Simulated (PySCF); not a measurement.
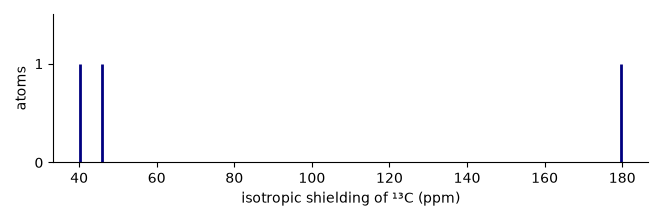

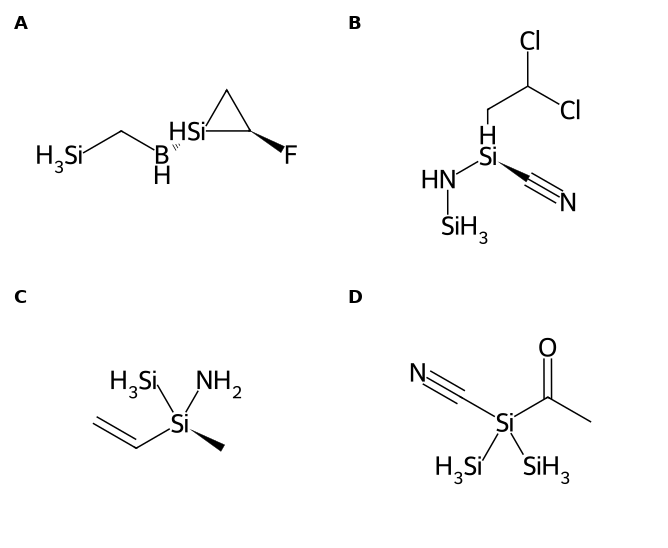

The sticks are computed shieldings of one of the molecules, for one fixed geometry (GFN2-xTB) with near-equal lines merged to their mean. Low shielding means a high chemical shift. Method: GIAO PBE0/pcSseg-1 NMR shielding, non-relativistic, gas phase (PySCF 2.14.0).

> Which molecule gives this pattern?

C, `C=C[Si@@](C)(N)[SiH3]`. Its 3 C atoms give lines at 40.3, 45.9, 179.7 ppm.

The geometry is semi-empirical. Around B, Si such bond lengths and angles can be off by a tenth of an ångström or more and by several degrees, and values that hang on the shape move with them.

Cost: 4 timed runs behind this (PBE0/pcSseg-1 NMR shielding; inputs of 17 atoms) took 44 s to 1.8 min of wall time each, on one thread of Arm Neoverse N1. The hosts were shared with other jobs.
